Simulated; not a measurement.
In doubt: one-shot GW on d or f shells is unsure (in some of the runs), so the values of those runs are not to be relied on.

System: NiS2 (pentagonal sheet).

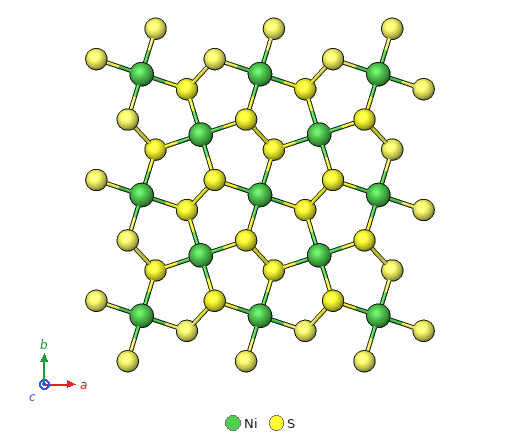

The structure (nickel green, sulfur yellow). 2×2×1 cells are drawn. Some periodic images of atoms are drawn too.

The cell holds 6 atoms: 2 Ni and 4 S. Cell: a = 5.219 Å, b = 5.330 Å, c = 25.500 Å, α = 90.0°, β = 90.0°, γ = 90.0°. Vacuum lies along c.

```xyz
6
Lattice="5.2195 0.0000 0.0000 0.0000 5.3296 0.0000 0.0000 0.0000 25.5000" Properties=species:S:1:pos:R:3
Ni    0.0000    0.0000   12.7500
Ni    2.6097    2.6648   12.7500
S     0.6126    2.0018   12.1749
S     4.6068    3.3278   13.3251
S     1.9971    4.6666   12.1749
S     3.2223    0.6630   13.3251
```

The structure was relaxed with PBE. The runs that relaxed it are not among those shown. PAW set soft_2, made with PBE.

Gaps computed with an electronic-structure code without a self-energy: PBE 0.81 eV, HSE06 2.46 eV and PBE0 3.19 eV.

Estimate the G0W0@PBE gap with 4×4×1 mesh, 844 empty bands, screening to 65 eV, default PAW files.

About 1.93 eV: on its mesh the run moves the gap from 0.81 eV by +1.11 eV. Among the scalar-relativistic levels given, HSE06 is nearest (+0.53 eV). Bands and cutoff are finite, so the gap is not at the basis limit. The miss can reach some tenths of an eV and take either sign; the mesh is an error of its own. The mesh in the plane is coarse for a sheet; gap and any exciton binding can still move on denser ones. The runs have no spin polarisation. For a closed low-spin shell that is the natural state; where a d or f shell is open it is a constraint, and the gap is then not the crystal's own. With d states at the gap, one-shot GW leans hard on its start.

Measured cost of this study's runs, whether or not they are used above (NiS2, 6 atoms, cutoff 420 eV), all on 8 threads of Intel Xeon 6975P-C (Granite Rapids), shared host:

| run | level | k-mesh | empty bands | screening cutoff | frequencies | wall time |
| --- | --- | --- | --- | --- | --- | --- |
| SCF and bands | PBE | 4×4×1 | – | – | – | 5 s |
| G0W0 | PBE | 4×4×1 | 844 | 65 eV | contour deformation | 4.3 min |
| SCF and bands | HSE06 | 2×2×1 | – | – | – | 39 s |
| SCF and bands | PBE0 | 2×2×1 | – | – | – | 72 s |

[Paths, hosts, dates, memory and timing lines, banners, echoed tables and standing remarks are left out of the program output.]

[Logs are printed without paths, hosts, clocks, repeated set-up lines and the standing remarks that a program may print on its own settings, such as how far it seeks lower states.]

[Runs of the session that timed out or met a known fault of the program may be left out.]

[Cells called generated may have been cut or substituted from an entry of the Crystallography Open Database or the Materials Project.]

[Hosts, paths, dates, database ids (printed as entryN), source tags and the programs' standing remarks are cut or masked in the printed files.]
